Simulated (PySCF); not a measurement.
Frequency calculation, with input and output: SiH4O

System: SiH4O.
Method: RKS PBE0-D4/def2-TZVP, density fitting (PySCF 2.14.0).

The geometry comes from this level: PBE0-D4/def2-TZVP.

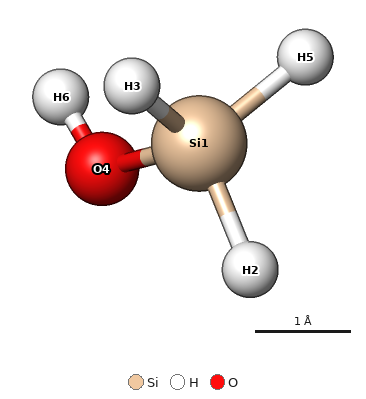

Figure 1. The structure (ball-and-stick view, seen at a tilt; atoms are numbered from 1 in the order of the input).

Input file:
```python
import json, numpy as np
from pyscf import gto, scf, dft, mp, cc
EV, BOHR = 27.211386245988, 0.529177210903
mol = gto.M(atom="""
Si -1.464906 0.836165 -1.025147
H -2.336484 1.288902 -2.132906
H -2.297850 0.302342 0.087479
O -0.601782 2.160475 -0.559004
H -0.575316 -0.260805 -1.496994
H 0.034431 2.053419 0.148643
""", basis="def2-tzvp", charge=0, spin=0, max_memory=8670, verbose=0)
def mean_field(mol, dm=None):
    mf = dft.RKS(mol, xc="pbe0").density_fit()
    mf.conv_tol = 1e-9; mf.grids.level = 4
    mf.kernel(dm0=dm)
    if not mf.converged: mf = mf.newton().run(mf.mo_coeff, mf.mo_occ)
    assert mf.converged
    return mf
def d4(mol):
    from pyscf.dispersion.dftd4 import DFTD4Dispersion
    real = gto.M(atom=[(mol.atom_pure_symbol(i), mol.atom_coord(i)) for i in range(6)], unit='B', charge=mol.charge, spin=None, basis='def2-svp', verbose=0)
    r = DFTD4Dispersion(real, xc="pbe0", atm=True).get_dispersion(grad=True); return r["energy"], r["gradient"]
def energy_and_gradient(mol, dm=None):
    mf = mean_field(mol, dm); e, g = d4(mol)
    return mf, (mf.e_tot + e) * EV, (mf.nuc_grad_method().kernel()[:6] + g) * EV / BOHR
out = {}
from pyscf.hessian import thermo
mf = mean_field(mol); n = mol.natm; h = mf.Hessian().kernel(); x0 = mol.atom_coords()
for i in range(n):
    for a in range(3):
        g = []
        for s in (1, -1):
            x = x0.copy(); x[i, a] += s * 0.005; g.append(d4(mol.set_geom_(x, unit='B', inplace=False))[1])
        h[i, :, a, :] += (g[0] - g[1]) / 0.01
for i in range(n): h[i, i] -= h[i].sum(0)  # translational sum rule: the analytic Hessian lacks the grid's response
w = thermo.harmonic_analysis(mol, h, imaginary_freq=False)['freq_wavenumber']; r = w[w > 0] * 1.239842e-4; T = [298.15, 498.15, 698.15, 898.15]
print("Vibrations: " + " ".join(f"{a:.2f}" for a in w) + f" cm⁻¹, zero-point energy {r.sum() / 2:.6f} eV")
A = [r.sum() / 2 + 8.617333e-5 * t * np.log(1 - np.exp(-r / 8.617333e-5 / t)).sum() for t in T]
out.update(energy=(mf.e_tot + d4(mol)[0]) * EV, converged=True, hessian=(h.transpose(0, 2, 1, 3).reshape(3 * n, -1) * EV / BOHR**2).round(5).tolist(), temperatures=T, free_energy=A)
out['s2'] = mf.spin_square()[0]; out['nelec'] = mol.nelec
print(f"Total energy {out['energy']:.6f} eV, <S^2> {out['s2']:.4f}")
json.dump(out, open("out.json", "w"), default=float)
```

Run as:
```bash
OMP_NUM_THREADS=4 python run.py
```

What the program printed:
```
Vibrations: 198.60 679.98 718.99 847.87 907.96 946.37 966.73 992.87 2206.61 2211.41 2258.73 3929.84 cm⁻¹, zero-point energy 1.045556 eV
Total energy -9986.287623 eV, <S^2> 0.0000
```

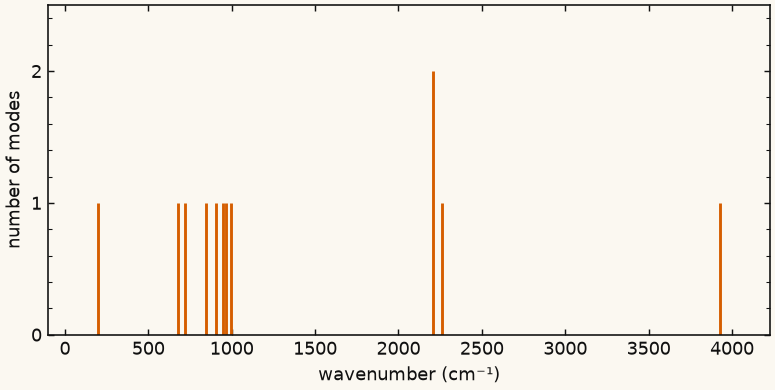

Figure 2. Harmonic vibrational wavenumbers from the force constants; neighbouring modes closer than 17 cm⁻¹ are counted in one stick. 12 modes from 199 to 3930 cm⁻¹, none imaginary.

Results in brief:

```csv
quantity,value
outcome,converged
total energy,−9986.2876 eV
hardware,"4 threads of Intel Xeon @ 2.50GHz, 180 GiB of memory available, shared host"
wall time,61 s (CPU time 3.2 min)
peak memory,1.3 GiB
```
